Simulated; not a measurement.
The calculation's input:

```
crystal:
  periodic: [false, false, false]
  atoms:
    - {symbol: Si, position_ang: [-0.916587, 0.953445, 0.469196]}
    - {symbol: N, position_ang: [0.537252, -2.060267, -0.017577]}
    - {symbol: H, position_ang: [-1.903543, -0.005623, -0.084925]}
    - {symbol: H, position_ang: [-1.633069, 2.171537, 0.933765]}
    - {symbol: C, position_ang: [0.421022, 1.371467, -0.737255]}
    - {symbol: H, position_ang: [0.529700, -1.804562, 0.963062]}
    - {symbol: F, position_ang: [-0.285806, 0.285688, 1.793598]}
    - {symbol: H, position_ang: [-0.217168, -2.720589, -0.159734]}
    - {symbol: H, position_ang: [1.403272, -2.554227, -0.194599]}
    - {symbol: H, position_ang: [1.158043, 2.045573, -0.294844]}
    - {symbol: H, position_ang: [0.914766, 0.451855, -1.056675]}
    - {symbol: H, position_ang: [-0.007883, 1.865500, -1.613912]}
basis:
  gaussian: {orbitals: def2-TZVPP}
hamiltonian: {xc: pbe0, dispersion: d4}
output: {orbitals: {seedname: orbitals}}
```

Launched as:

```sh
dft run in.yaml --threads 4 --pin off --events-out ev --progress --plain --max-ram 9574MiB
```

The product side of a reaction path; geometry: PBE0-D4/def2-TZVP.

Theory: RKS PBE0-D4/def2-TZVPP.

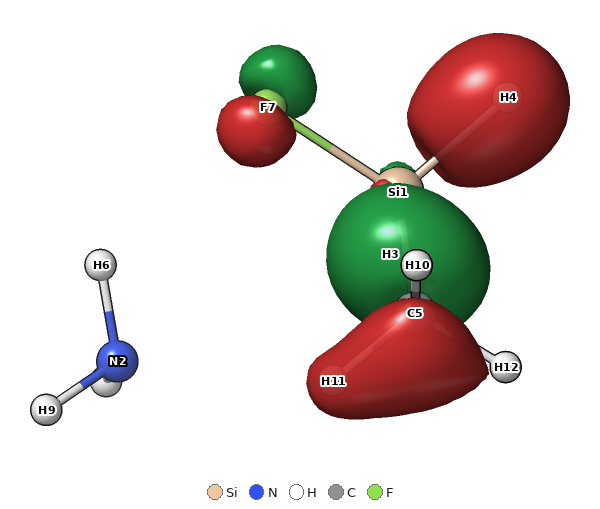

CH5FSi···NH3. The HOMO−1 at ±0.2 Å⁻³ᐟ² (green and red are the two phases), seen at an oblique angle.

**Describe this orbital and give its energy.**

It lies mainly on C5 (about 35 %), Si1 (about 30 %), H4 (about 20 %) and F7 (about 10 %). Its energy is −8.90 eV.

Run time: the PBE0-D4/def2-TZVPP run behind this (12 atoms in its input) needed 2.5 s of wall time on 4 threads of Arm Neoverse V1. The host was shared, and the program was a development build.
